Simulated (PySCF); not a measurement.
# C₄H₉F₃Si₂ (SMILES C=C[SiH2]C[SiH2]C(F)(F)F): what the fields show

```xyz
18

C    -3.2509   -1.4661   -0.4915
C    -2.5905   -0.3185   -0.4637
Si   -0.7398   -0.1235   -0.7655
C    -0.0273    0.7917    0.7724
Si    1.7548    1.3900    0.6466
C     2.8129   -0.1754    0.1781
F     2.6740   -0.5296   -1.1185
F     4.1357    0.0059    0.3706
F     2.4836   -1.2716    0.8951
H    -2.7517   -2.3991   -0.6956
H    -4.3137   -1.5334   -0.3126
H    -3.1541    0.5844   -0.2549
H    -0.5230    0.7212   -1.9481
H    -0.1064   -1.4320   -0.9116
H    -0.6608    1.6502    0.9947
H    -0.1159    0.1228    1.6307
H     2.0174    2.3264   -0.4445
H     2.3469    1.8430    1.9068
```

Geometry: GFN2-xTB.

Level of theory: PBE0/pcSseg-1, SCF density, gas phase, non-relativistic in PySCF 2.14.0.

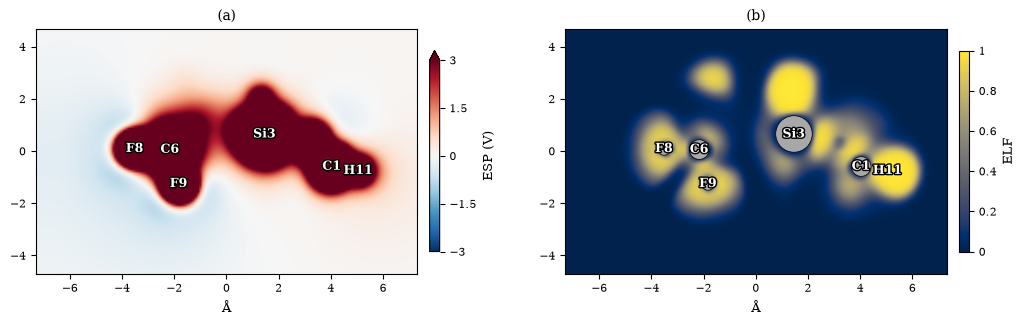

Figure 1. (a) electrostatic potential; (b) electron localisation function on the plane of atoms F8, C6 and F9. Grey discs cover the atomic cores in the ELF map.

### What does the map show?

The section cuts through C, Si, F and H sites.
C–F (1.35 Å): the ELF peaks at about 0.85 between the atoms: a polar covalent bond.
C–H (1.08 Å): the ELF climbs to about 1 towards the hydrogen, as it does in any bond to H; an ordinary covalent bond to hydrogen.
The ELF also peaks beside F9 and F8, away from the bonds: lone-pair regions.
In this plane, outside the dense part of the molecule, the potential is most negative (−0.8 V) near F8.

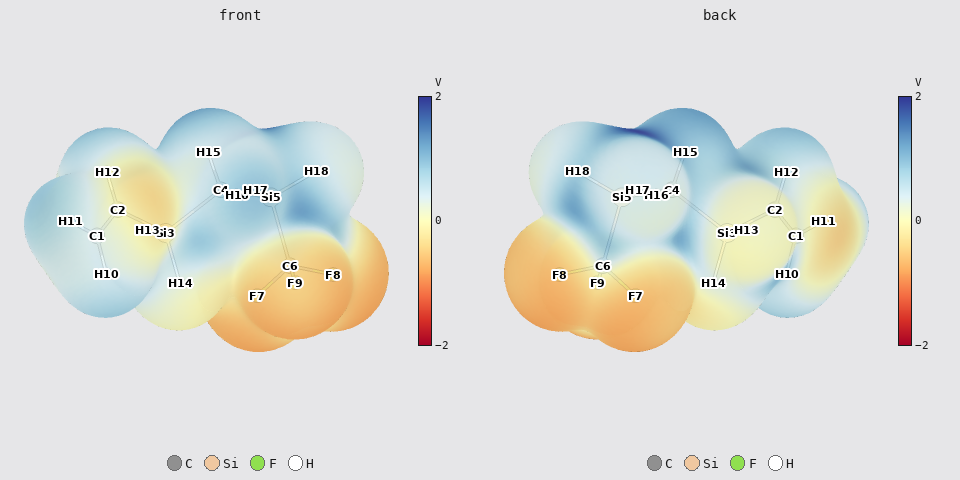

Figure 2. The electrostatic potential painted on the density surface at 0.002 e/bohr³, seen from the front and from behind; the colour scale runs from red (negative) to blue (positive).

### Where is the surface potential most negative and most positive?

The most negative region (about −0.8 V, or −18 kcal/mol for a unit charge) lies over F7, F8 and F9, the most positive (about +1.7 V, or +39 kcal/mol for a unit charge) over Si5.

### How polar is the molecule by this calculation?

Its dipole moment is 3.20 D.

Timing: the PBE0/pcSseg-1 NMR shielding run behind this (18 atoms in its input) took 2.7 min of wall time on one thread of Intel Xeon at 2.5 GHz, with a peak memory of 0.87 GiB. The host was shared, so the time is rough.
